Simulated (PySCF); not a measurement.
# Excited-state calculation, with input and output: C4H4FNO2

C4H4FNO2, SMILES COc1conc1F, computed with TDDFT PBE0/def2-SVPD, vertical, gas phase, core orbitals frozen in the response (PySCF 2.14.0).

The geometry comes from this level: GFN2-xTB.

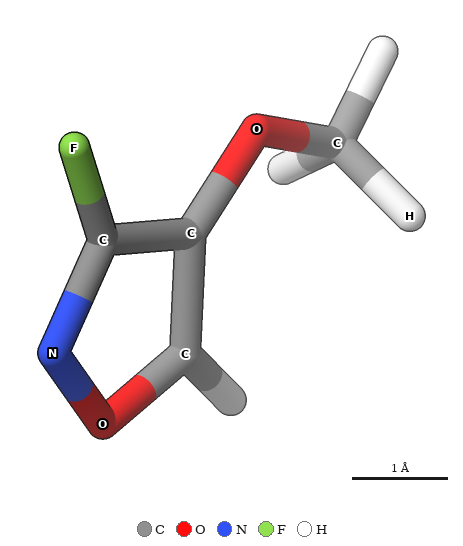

Figure 1. The input geometry (stick view, seen at a tilt). Bond lengths as drawn: C–C 1.37 to 1.43 Å, C–F 1.32 Å, C–H 1.07 to 1.09 Å, C–N 1.30 Å, C–O 1.34 to 1.41 Å and N–O 1.34 Å.

**Summary**

| quantity | value |
| --- | --- |
| outcome | converged |
| total energy | −458.975330 hartree |
| HOMO | −7.38 eV |
| LUMO | −0.60 eV |
| dipole moment | 4.63 D |
| mean polarisability | 59.58 a.u. |
| lowest singlet excitation | 6.02 eV |
| hardware | 1 CPU thread, shared host |
| wall time | 29 s |
| peak memory | 0.79 GiB |

**The input**
```
{"job": {"kind": "uv", "xc": "PBE0", "basis": "def2-SVPD", "nstates": 6, "ntriplets": 2}, "charge": 0, "multiplicity": 1}
C      1.943162     0.037494    -0.103875
O      0.809486     0.834603    -0.370873
C     -0.376991     0.271723    -0.093245
C     -0.727482    -0.951363     0.411014
O     -2.069523    -1.031791     0.501723
N     -2.626113     0.109302     0.069798
C     -1.650557     0.893810    -0.285496
F     -1.860145     2.104845    -0.759191
H      2.001632    -0.216960     0.958498
H      1.925066    -0.882877    -0.695070
H      2.803870     0.639561    -0.387201
H     -0.171206    -1.809032     0.727893
```

The first line tells a small driver script what to run in PySCF; the rest is the geometry in Å.

Command:
```bash
OMP_NUM_THREADS=1 python <driver script> task.json out
```

**What the program printed**
```
coarse grid: 11144 points
cycle   1  E = -458.8282383236  dE =  1.608e+00  |g| = 6.357e-01  |ddm| = 5.452e+00
cycle   2  E = -458.7330263109  dE =  9.521e-02  |g| = 9.648e-01  |ddm| = 1.898e+00
cycle   3  E = -458.9016586183  dE = -1.686e-01  |g| = 1.096e-01  |ddm| = 1.140e+00
cycle   4  E = -458.9031368551  dE = -1.478e-03  |g| = 6.699e-02  |ddm| = 1.904e-01
cycle   5  E = -458.9040367262  dE = -8.999e-04  |g| = 1.149e-02  |ddm| = 9.982e-02
cycle   6  E = -458.9040580295  dE = -2.130e-05  |g| = 6.137e-03  |ddm| = 2.128e-02
cycle   7  E = -458.9040656700  dE = -7.640e-06  |g| = 8.356e-04  |ddm| = 7.936e-03
final grid: 111336 points
cycle   8  E = -458.9753006002  dE = -2.143e-05  |g| = 1.246e-02  |ddm| = 1.027e-01
cycle   9  E = -458.9752570807  dE =  4.352e-05  |g| = 1.997e-02  |ddm| = 3.115e-02
cycle  10  E = -458.9753290679  dE = -7.199e-05  |g| = 1.442e-03  |ddm| = 1.848e-02
cycle  11  E = -458.9753294895  dE = -4.216e-07  |g| = 4.148e-04  |ddm| = 2.160e-03
cycle  12  E = -458.9753295232  dE = -3.372e-08  |g| = 1.592e-04  |ddm| = 7.282e-04
cycle  13  E = -458.9753295289  dE = -5.747e-09  |g| = 3.077e-05  |ddm| = 2.626e-04
cycle  14  E = -458.9753295292  dE = -2.181e-10  |g| = 9.784e-06  |ddm| = 7.716e-05
```

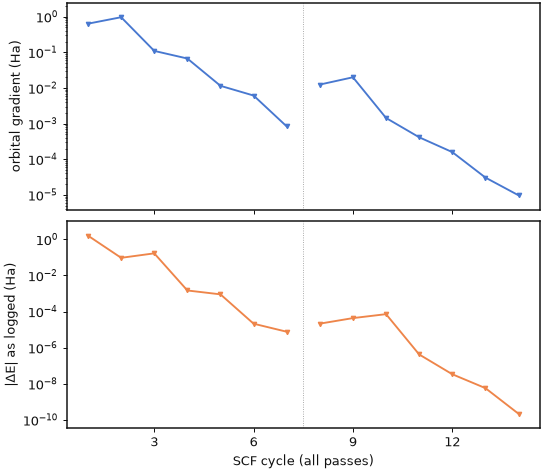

Figure 2. Convergence of the self-consistent field: orbital gradient and size of the energy change against the SCF cycle. The dotted line marks the change from a coarse to the final integration grid. The first 7 cycles use a coarse grid, the final grid takes over at cycle 8, and the field converges after 14 cycles in all.

```
converged SCF energy = -458.9753295292

Static polarisability (au): isotropic 59.582, principal 41.478 63.931 73.339

Singlet excitations
state   eV       nm        f      main configurations
  1   6.0235    205.8   0.08393   H->L 0.93
  2   6.4948    190.9   0.01548   H->L+1 0.71, H->L+2 0.27
  3   6.6602    186.2   0.00506   H-2->L 0.98
  4   6.7818    182.8   0.01030   H->L+2 0.70, H->L+1 0.28
  5   7.1230    174.1   0.07499   H-1->L 0.87
  6   7.5939    163.3   0.00242   H-1->L+2 0.48, H-1->L+1 0.45

Triplet excitations (Tamm-Dancoff, eV): 4.1688 4.9218
```

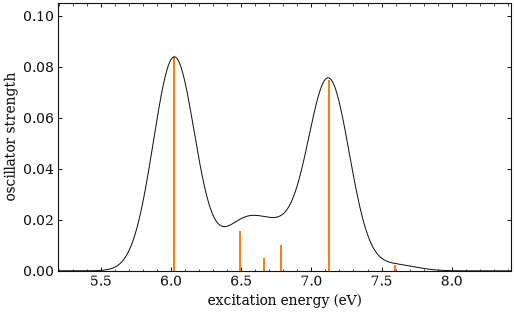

Figure 3. Computed excitations as sticks (degenerate states added up, dark ones marked on the axis), with a Gaussian envelope of 0.35 eV full width at half maximum, scaled to the tallest. Of the 6 states the lowest lies at 6.02 eV (f = 0.084); the strongest line is at 6.02 eV, or 206 nm (f = 0.084).

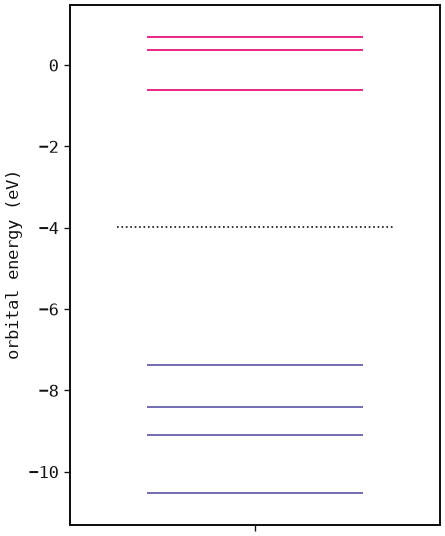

Figure 4. Orbital energies near the frontier; the dotted line parts filled from empty levels, and levels within 0.02 eV of each other stand side by side. Highest filled −7.38 eV, lowest empty −0.60 eV, 6.78 eV apart.

Hardware used: one thread of Arm Neoverse V1. The machine was shared with other jobs.
